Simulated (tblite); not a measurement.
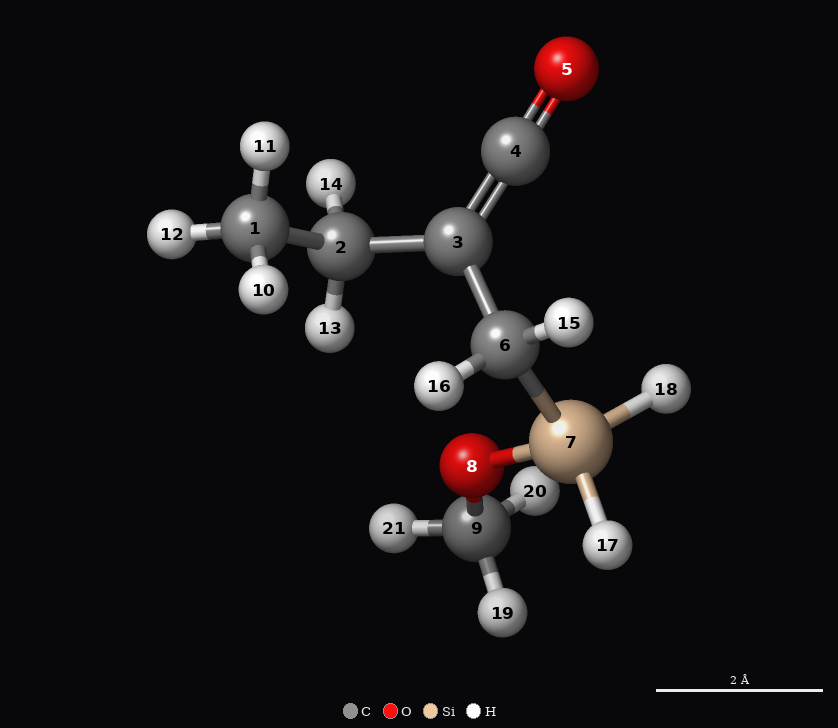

The atoms are numbered. The geometry was computed by an optimisation with GFN2-xTB. A GFN2-xTB frequency run at this geometry shows a minimum.

List the bonds and their lengths. Leave out bonds to hydrogen.

| bond | length (Å) | order |
| --- | --- | --- |
| C1–C2 | 1.528 | single |
| C2–C3 | 1.514 | single |
| C3–C4 | 1.294 | double |
| C3–C6 | 1.509 | single |
| C4–O5 | 1.172 | double |
| C6–Si7 | 1.903 | single |
| Si7–O8 | 1.622 | single |
| O8–C9 | 1.396 | single |

The GFN2-xTB harmonic vibrations run behind this (21 atoms in its input) took 1.6 s on one thread of Arm Neoverse N1, with a peak memory of 0.18 GiB. The host was shared with other jobs, which can slow a run.
